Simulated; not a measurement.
**CdAs2C: Wannier-function calculation**

The run: Wannier-function calculation of CdAs2C (P-4m2, 4 atoms in the cell). Method and program: maximally localised Wannier functions of PBE bands, plane waves, PAW, no spin polarisation.

The structure was built on a prototype by a generator; it need not be a known phase. The geometry comes from this level: r2SCAN. It belongs to a series of runs on one base structure; here: anion s p. Figures and captions count atoms from 1; the log counts them from 0 in places.

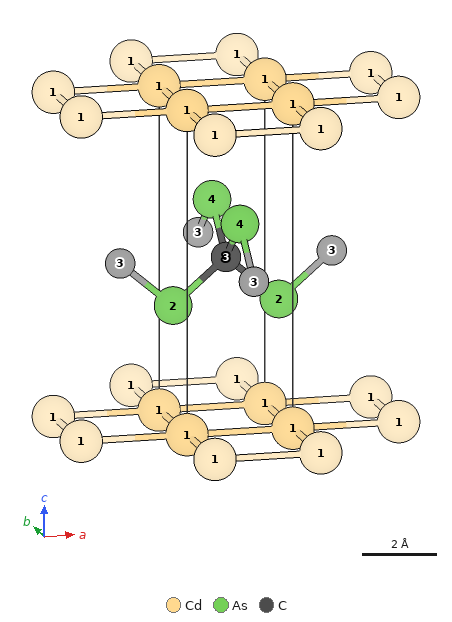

*The structure as given in the input (ball-and-stick view of the cell of the calculation, seen slightly off an axis; neighbours outside the cell are drawn fainter; atoms are numbered from 1 in the order of the input). An atom can appear more than once, as a periodic image.*

Near neighbours in the periodic cell (some may lie outside the picture): Cd has 4 Cd at 3.00 Å; As has 2 C at 1.97 Å; C has 4 As at 1.97 Å.

**Input file**
```yaml
crystal:
  lattice:
    - [2.9975611375, 0.0, 0.0]
    - [0.0, 2.9975611375, 0.0]
    - [0.0, 0.0, 9.1359412874]
  atoms:
    - { symbol: Cd, position: [0.0, 0.0, 0.0] }
    - { symbol: As, position: [0.0, 0.5, 0.360316501] }
    - { symbol: C, position: [0.5, 0.5, 0.5] }
    - { symbol: As, position: [0.5, 0.0, 0.639683499] }
kpoints:
  mp_grid: { grid: [6, 6, 2] }
  band_path:
    path:
      - [[0.0, 0.0, 0.0], [-2.296614232419e-116, 0.5, -3.346668899084e-67], [0.5, 0.5, -3.077432053995e-32], [0.0, 0.0, 0.0], [-3.58954597172e-50, -4.206318504194e-85, 0.5], [-3.58954597172e-50, 0.5, 0.5], [0.5, 0.5, 0.5], [-3.58954597172e-50, -4.206318504194e-85, 0.5]]
      - [[-2.296614232419e-116, 0.5, -3.346668899084e-67], [-3.58954597172e-50, 0.5, 0.5]]
      - [[0.5, 0.5, -3.077432053995e-32], [0.5, 0.5, 0.5]]
    npoints: 10
hamiltonian:
  xc: pbe
scf:
  occupations: { method: fermi_dirac, width: 0.02 }
  n_extra_bands: 6
output:
  forces: false
  stress: false
  eigenvalues: true
  wannier:
    kmesh: [6, 6, 2]
    projections:
      - { species: C, l: s, shell: 2 }
      - { species: C, l: p, shell: 2 }
      - { species: As, l: s, shell: 4 }
      - { species: As, l: p, shell: 4 }
    minimise: true
    write_hr: true
    conv_tol: 1.0e-08
    max_iter: 3000
  write_density: true
  write_potential: true
  elf: true
  volumetric_format: npy
```

**File wannier.win**
```
! dft wannier90 interface
! projections by site (counted from 0) and shell: 2 2S, 2 2P, 1 4S, 3 4S, 1 4P, 3 4P
! states of the run's bands (counted from 1): combinations of 15-39
! their least projectability: 0.6232
num_bands = 12
num_wann  = 12
num_iter  = 2000
conv_tol = 1e-8
conv_window = 5
guiding_centres = true
write_hr = true

begin unit_cell_cart
Ang
             2.9975611375                      0.0                      0.0
                      0.0             2.9975611375                      0.0
                      0.0                      0.0             9.1359412874
end unit_cell_cart

begin atoms_frac
Cd                       0.0                      0.0                      0.0
As                       0.0                      0.5              0.360316501
C                        0.5                      0.5                      0.5
As                       0.5                      0.0              0.639683499
end atoms_frac

mp_grid = 6 6 2
```

Hardware: 4 threads of Arm Neoverse V2, 24 GiB of memory available, shared host.

Command:
```bash
dft run input.yaml --threads 4 --pin off --max-ram 3686MiB --backend cpu --events-out ev --progress --plain --runs-dir out
```

**The program's output**
```
scf.n_extra_bands = 6 over 27 filled bands (N_el = 54.0): the run solves 33 bands
Engine: dft, aarch64-unknown-linux-gnu
Pseudopotentials: kind: paw
Pseudopotential: Cd, paw, valence charge 20, recommended cutoff 420 eV (normal), Cd.paw
Pseudopotential: As, paw, valence charge 15, recommended cutoff 420 eV (normal), As.paw
Pseudopotential: C, paw, valence charge 4, recommended cutoff 420 eV (normal), C.paw
Functional definition: PBE
  parameter kappa = 0.804
  parameter beta = 0.06672455060314922
  exchange = pbe_x(kappa = kappa, mu = beta*pi^2/3)
  correlation = pbe_c(beta = beta)
Crystal: 4 atoms, lattice volume = 82.090 Å³
Basis set: ecut = 420 eV, 1535 PW (Γ)
Bands: 33, of which v1, the nominal top of the filled ones, is band 27 counted from 1 (26 counted from 0)
Symmetry: 8 space group operations
Space group: P-4m2 (ITA 115), of the structure as read, at distance tolerance 4.3e-5 Å
k-points: 20 of 72
Non-local potential: Cd, projectors of the file, l = 0: 3, l = 1: 2, l = 2: 2, l = 3: 1
Non-local potential: As, projectors of the file, l = 0: 2, l = 1: 2, l = 2: 3, l = 3: 1
Non-local potential: C, projectors of the file, l = 0: 2, l = 1: 2, l = 2: 1
PAW form: soft (Blöchl's): semilocal exchange-correlation on the pseudo side does not see the compensation charge
PAW one-centre angular grid: Cd, 590 points (default); XC on 64 Gauss nodes
PAW one-centre angular grid: As, 590 points (default); XC on 64 Gauss nodes
PAW one-centre angular grid: C, 110 points (default); XC on 64 Gauss nodes
Initial density: superposition of atomic densities (neutral atoms: chi_scale 0, normalization atom), corrected by the library's trained network
Initial wavefunctions: pseudopotential atomic-orbital guess
Functional: x = pbe(κ = 0.804, μ = 0.2195149727645171), c = pbe(β = 0.06672455060314922)
SCF iter   1: F=—  HF=-18215.703833 eV  |F-HF|=—  |Δ(HF+E_count)|=         —  Δρ=5.67e-3  dr2=2.54e-1  ethr=1.77e-3  ⟨swp⟩=6.1  Hψ=2542  notcnv=0
preconditioner: auto → LDOS  [insulator: Δε(μ)=0.288 eV  Ē_g=10.924 eV  σ=0.020 eV  W_gap=0.50  n_scr=26 (ndim 8)  ℏωp=20.9 eV  f_vac=0.054  D(μ)=1.39/eV (n_scr^D=4)  ε∞_Penn≈4.7  β→1.0]
SCF iter   2: F=—  HF=-18215.685603 eV  |F-HF|=—  |Δ(HF+E_count)|=   1.82e-2  Δρ=6.60e-3  dr2=1.07e-1  ethr=4.70e-4  ⟨swp⟩=2.5  Hψ=1046  notcnv=0  defer=24
SCF iter   3: F=—  HF=-18215.660034 eV  |F-HF|=—  |Δ(HF+E_count)|=   2.56e-2  Δρ=1.01e-3  dr2=3.56e-3  ethr=1.98e-4  ⟨swp⟩=2.1  Hψ=1034  notcnv=0  defer=24
SCF iter   4: F=—  HF=-18215.659552 eV  |F-HF|=—  |Δ(HF+E_count)|=   4.82e-4  Δρ=7.27e-4  dr2=8.25e-4  ethr=6.60e-6  ⟨swp⟩=2.0  Hψ=1020  notcnv=0  defer=25
SCF iter   5: F=—  HF=-18215.659459 eV  |F-HF|=—  |Δ(HF+E_count)|=   9.31e-5  Δρ=2.51e-4  dr2=6.38e-5  ethr=1.53e-6  ⟨swp⟩=2.0  Hψ=1060  notcnv=0  defer=25
SCF iter   6: F=—  HF=-18215.659448 eV  |F-HF|=—  |Δ(HF+E_count)|=   1.13e-5  Δρ=6.59e-5  dr2=5.43e-6  ethr=1.18e-7  ⟨swp⟩=2.0  Hψ=845  notcnv=0  defer=25
SCF iter   7: F=—  HF=-18215.659450 eV  |F-HF|=—  |Δ(HF+E_count)|=   2.65e-6  Δρ=1.59e-5  dr2=7.69e-7  ethr=1.01e-8  ⟨swp⟩=2.0  Hψ=881  notcnv=0  defer=25
SCF iter   8: F=-18215.659450 eV  HF=-18215.659450 eV  |F-HF|=6.28e-9  |Δ(HF+E_count)|=   6.52e-8  Δρ=3.52e-6  dr2=1.57e-8  ethr=1.85e-10  ⟨swp⟩=6.0  Hψ=2224  notcnv=0
SCF 1 converged in 8 iterations: F = -18215.659450 eV  dr2 = 1.57e-8
  greatest PAW one-centre occupation: 1.000 electrons in one spin orbital (limit 2), on the Cd atom at site 0 (counted from 0), in its partial waves of l = 0
NSCF: frozen V_eff on 93 k-points
NSCF: frozen V_eff on 23 k-points
the Wannier pass solved 23 of the 72 points of its mesh, and has the states at the others by symmetry: states obtained by the crystal's operations at points that were solved too leave a residual of 3.32e-13 eV (read by the count's bands and the next), within 1.11e-5 eV
NSCF: frozen V_eff on 23 k-points
the Wannier pass solved 23 of the 72 points of its mesh, and has the states at the others by symmetry: states obtained by the crystal's operations at points that were solved too leave a residual of 4.11e-13 eV (read by the count's bands and the next), within 1.11e-5 eV
SCF converged after 8 iterations
Free energy (F): -18215.659450 eV
Harris-Foulkes:  -18215.659450 eV  (|F-HF|=6.28e-9)
Internal energy: -18215.657197 eV  (E = F + TS)
E sigma→0 (E₀):  -18215.658323 eV
Entropy (-TS):   -0.002254 eV (-0.563 meV/atom)
Fermi energy:    9.883362 eV
--- Per-component energies (eV) ---
  E_band       = -969.699442
  E_kinetic    = 799.314525
  E_local      = -7300.845114  (includes V_loc(G=0)·N_el)
  E_nonlocal   = -1281.333520
  E_hartree    = 3666.897507
  E_xc         = -382.828874
  E_vxc        = -439.049889  (∫ρ·V_xc dr)
  E_paw        = -7851.829380  (= ΣΔE_a)
  E_vpaw       = -81.577885  (= ΣTr[D̂ρ^β])
  E_aug_tail   = 0.000034  (compensation charges beyond the density's cutoff)
  E_ewald      = -5865.032374
  E_smearing   = -0.002254  (= −TS)
  E_closure    = 0.000000  (closes the sum)
  Σ components = -18215.659450   (vs F -18215.659450, Δ=0.00e0)
--- Band table (eV; the first three rows and the last of 20) ---
  k-point 0: bands = ["-92.4681", "-53.5451", "-53.4933", "-53.4933", "-26.6210", "-26.6185", "-26.5684", "-26.5663", "-26.5448", "-26.5448", "-26.4967", "-26.4967", "-26.4902", "-26.4902", "-7.2680", "-3.2703", "0.8779", "1.1789", "1.9112", "1.9112", "2.1462", "2.1949", "5.2234", "6.3524", "6.3524", "6.4114", "11.6189", "11.7416", "12.6488", "12.6488", "13.3256", "16.3810", "16.3810"]
  k-point 1: bands = ["-92.4681", "-53.5451", "-53.4933", "-53.4933", "-26.6210", "-26.6185", "-26.5685", "-26.5663", "-26.5448", "-26.5448", "-26.4967", "-26.4967", "-26.4902", "-26.4902", "-7.2675", "-3.2795", "0.8771", "1.1928", "1.9112", "1.9112", "2.1461", "2.4609", "4.1712", "6.3526", "6.3526", "7.8755", "10.2460", "12.6394", "12.6394", "12.6557", "12.7673", "16.4242", "16.4242"]
  k-point 2: bands = ["-92.4676", "-53.5444", "-53.5016", "-53.4928", "-26.6154", "-26.6103", "-26.5708", "-26.5689", "-26.5487", "-26.5443", "-26.4963", "-26.4927", "-26.4918", "-26.4900", "-6.8986", "-2.9616", "0.9931", "1.3378", "1.7587", "1.9229", "2.0496", "2.3377", "4.3643", "5.7539", "6.5655", "6.5669", "9.8757", "12.3502", "12.5053", "12.8887", "14.5059", "14.9997", "16.3540"]
  k-point 19: bands = ["-92.4644", "-53.5401", "-53.5235", "-53.5235", "-26.5883", "-26.5883", "-26.5698", "-26.5622", "-26.5622", "-26.5489", "-26.5048", "-26.4936", "-26.4772", "-26.4772", "-2.3349", "-0.7475", "-0.7475", "1.1092", "1.4724", "1.4724", "1.9132", "2.4975", "3.0086", "5.4298", "6.4736", "6.4736", "7.3908", "11.4125", "12.7216", "12.7216", "13.5882", "13.5882", "13.6744"]
Wannier search: line search 1 of at most 3000: gauge-dependent spread (as the search counts it) 6.2547008 Å², largest recent change 1.6e0 Å² and fall left 1.4e-2 Å² against conv_tol 1.0e-8 Å², 0 stops escaped
```

**File v_z.tsv**
```
# z_ang	v_es[eV]	v_tot[eV]
# format = dft-planar-average/11
# xc	pbe
# density_cutoff_ev	1680
# datasets	Cd=:simpson_from_first_knot:soft	As=:simpson_from_first_knot:soft	C=:simpson_from_first_knot:soft
# lattice	2.997561137	0.000000000	0.000000000
# lattice	0.000000000	2.997561137	0.000000000
# lattice	0.000000000	0.000000000	9.135941287
# sites	4
# site	48	0.000000000	0.000000000	0.000000000
# site	33	0.000000000	1.498780569	3.291830398
# site	6	1.498780569	1.498780569	4.567970644
# site	33	1.498780569	0.000000000	5.844110889
0.000000	1.421275e0	-1.184254e1
0.142749	1.707966e0	-1.136273e1
0.285498	2.504520e0	-1.002093e1
0.428247	3.693834e0	-8.029035e0
0.570996	5.187759e0	-5.565038e0
0.713745	6.934142e0	-2.747213e0
0.856494	8.781180e0	1.858549e-1
0.999244	1.040656e1	2.789829e0
1.141993	1.150271e1	4.683115e0
1.284742	1.216221e1	5.916309e0
1.427491	1.257707e1	6.678119e0
1.570240	1.279866e1	7.082683e0
1.712989	1.284763e1	7.088088e0
1.855738	1.271877e1	6.735586e0
1.998487	1.237991e1	6.001515e0
2.141236	1.178184e1	4.788059e0
2.283985	1.075427e1	3.030490e0
2.426734	9.108241e0	5.944395e-1
2.569483	7.261463e0	-2.013039e0
2.712233	5.938894e0	-4.058518e0
2.854982	5.446502e0	-5.219781e0
2.997731	5.575690e0	-5.629182e0
3.140480	5.888280e0	-5.674534e0
3.283229	5.992197e0	-5.764597e0
3.425978	5.689003e0	-6.133917e0
3.568727	5.054367e0	-6.720977e0
3.711476	4.369195e0	-7.273755e0
3.854225	3.961998e0	-7.537871e0
3.996974	3.760439e0	-7.687945e0
4.139723	3.412275e0	-8.037698e0
4.282472	2.733608e0	-8.727154e0
4.425222	1.830927e0	-9.659459e0
4.567971	1.389327e0	-1.011983e1
4.710720	1.830927e0	-9.659459e0
4.853469	2.733608e0	-8.727154e0
4.996218	3.412275e0	-8.037698e0
5.138967	3.760439e0	-7.687945e0
5.281716	3.961998e0	-7.537871e0
5.424465	4.369195e0	-7.273755e0
5.567214	5.054367e0	-6.720977e0
5.709963	5.689003e0	-6.133917e0
5.852712	5.992197e0	-5.764597e0
5.995461	5.888280e0	-5.674534e0
6.138211	5.575690e0	-5.629182e0
6.280960	5.446502e0	-5.219781e0
6.423709	5.938894e0	-4.058518e0
6.566458	7.261463e0	-2.013039e0
6.709207	9.108241e0	5.944395e-1
6.851956	1.075427e1	3.030490e0
6.994705	1.178184e1	4.788059e0
7.137454	1.237991e1	6.001515e0
7.280203	1.271877e1	6.735586e0
7.422952	1.284763e1	7.088088e0
7.565701	1.279866e1	7.082683e0
7.708450	1.257707e1	6.678119e0
7.851200	1.216221e1	5.916309e0
7.993949	1.150271e1	4.683115e0
8.136698	1.040656e1	2.789829e0
8.279447	8.781180e0	1.858549e-1
8.422196	6.934142e0	-2.747213e0
8.564945	5.187759e0	-5.565038e0
8.707694	3.693834e0	-8.029035e0
8.850443	2.504520e0	-1.002093e1
8.993192	1.707966e0	-1.136273e1
```

**File wannier.spreads.toml**
```
omega_i_ang2 = 24.093173360323348
omega_d_ang2 = 0.07370747058865244
omega_od_ang2 = 3.2205916011795224
omega_total_ang2 = 27.387472432091524
least_projectability = 0.6232093141059785
b_vectors_match_mmn = true
n_iter = 34
converged = true
rejected_fitted_steps = 0

[[wannier]]
r = [1.852218172557631, 1.4987786752099925, 4.812186134412625]
spread = 1.9616568953302256

[[wannier]]
r = [1.1453440801163286, 1.4987819815063854, 4.812188270361057]
spread = 1.9616568984985534

[[wannier]]
r = [1.4987816873204745, 1.8522177237402135, 4.323754427081392]
spread = 1.9616571323850067

[[wannier]]
r = [1.4987783825172196, 1.14534392513054, 4.323753738767659]
spread = 1.961657516832826

[[wannier]]
r = [0.0000001387454138508722, 0.9843732126810122, 3.486055660293488]
spread = 2.4222284339263336

[[wannier]]
r = [2.0131879643413195, -0.0000001211201597123055, 5.6498856877276475]
spread = 2.4222284470416966

[[wannier]]
r = [0.9843732431212433, 0.00000017642318396924823, 5.649885601814226]
spread = 2.4222287425402484

[[wannier]]
r = [0.00000006922068932045343, 2.013187832631261, 3.486055642098002]
spread = 2.4222290733909766

[[wannier]]
r = [-0.5394905339343132, 1.498780573000935, 2.7503594321999225]
spread = 2.4629819015210384

[[wannier]]
r = [1.498780337179235, -0.5394904258496402, 6.385581894274603]
spread = 2.4629824216700698

[[wannier]]
r = [0.5394903279324352, 1.4987806600216111, 2.7503592107141306]
spread = 2.4629824583165707

[[wannier]]
r = [1.49878072086086, 0.5394903626835058, 6.385582036583176]
spread = 2.4629825106379

[[curvature_check]]
after_line_search = 13
omega_tilde_before_ang2 = 5.419488240016281
krylov_steps = 79
lowest_ritz_value_ang2 = -1.2872403953539076
residual_ang2 = 2.3411295634374535e-17
settled = true
first_negative_step = 3
curvature_along_ang2 = -1.4625628594774827
angle_rad = 1.2189751358853445
omega_tilde_after_ang2 = 3.9944754580126403
outcome = "escaped"

[[curvature_check]]
after_line_search = 34
omega_tilde_before_ang2 = 3.2942990717681746
krylov_steps = 45
lowest_ritz_value_ang2 = 0.12854921152223753
residual_ang2 = 8.265727988548067e-10
settled = true
outcome = "no-negative-curvature"
```

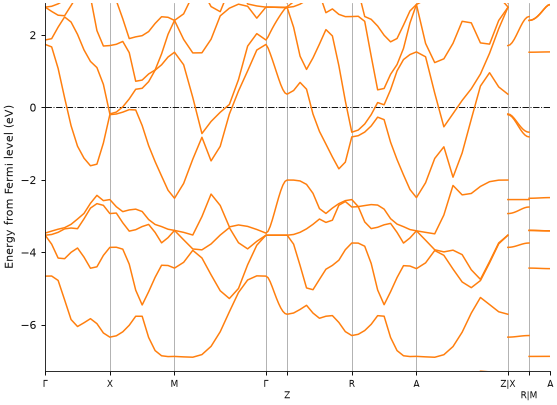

*Band structure along Γ–X–M–Γ–Z–R–A–Z|X–R|M–A, with energies from the Fermi level.*

Bands cross the Fermi level: a metal at this level of theory.

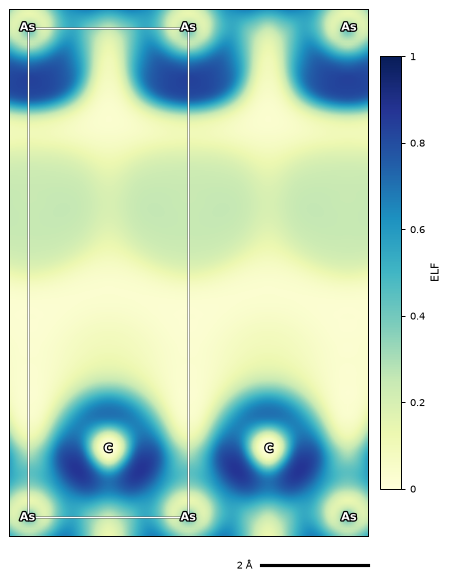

*Electron localisation function on the (010) plane of the conventional cell.*

As–C (1.97 Å): the ELF peaks at about 0.85 between the atoms (a shared electron pair). In a PAW calculation such maps are meaningful between the atoms, not at the nuclei.

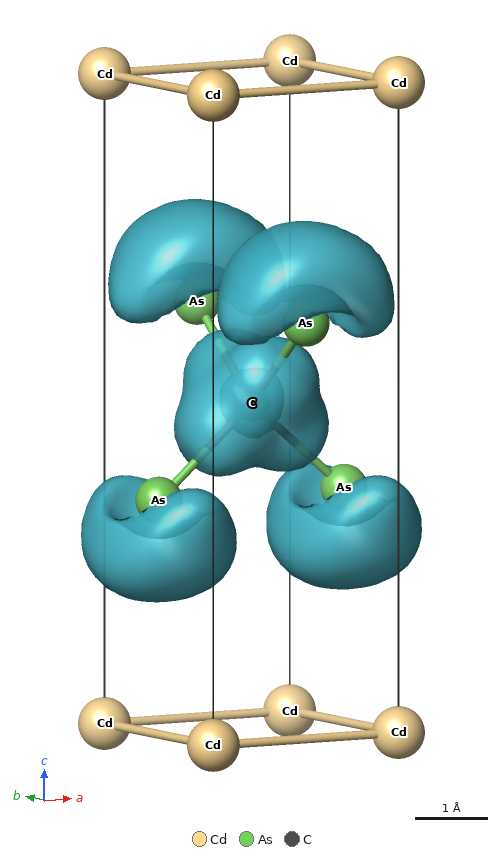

*Isosurface of the electron localisation function at 0.6 (cyan), seen at an oblique angle. Only the valence region is drawn (cores and ρ < 0.01 e/Å³ removed). Sticks mark near contacts. The outline is the cell set on symmetry axes.*

Along the contacts the grid gives the following. Cd–Cd (3.00 Å): the ELF is about 0.25 at the midpoint.

**Results in brief**

| quantity | value |
| --- | --- |
| outcome | converged |
| space group (tolerance 0.01 Å) | P-4m2 (115) |
| electrons treated | 54 |
| free energy | −18215.6595 eV |
| total spread of the Wannier functions | 27.387 Å² |
| Fermi energy | 9.883 eV |
| band gap | none (metallic) |
| wall time | 6.1 s (CPU time 23 s) |
| peak memory | 0.43 GiB |
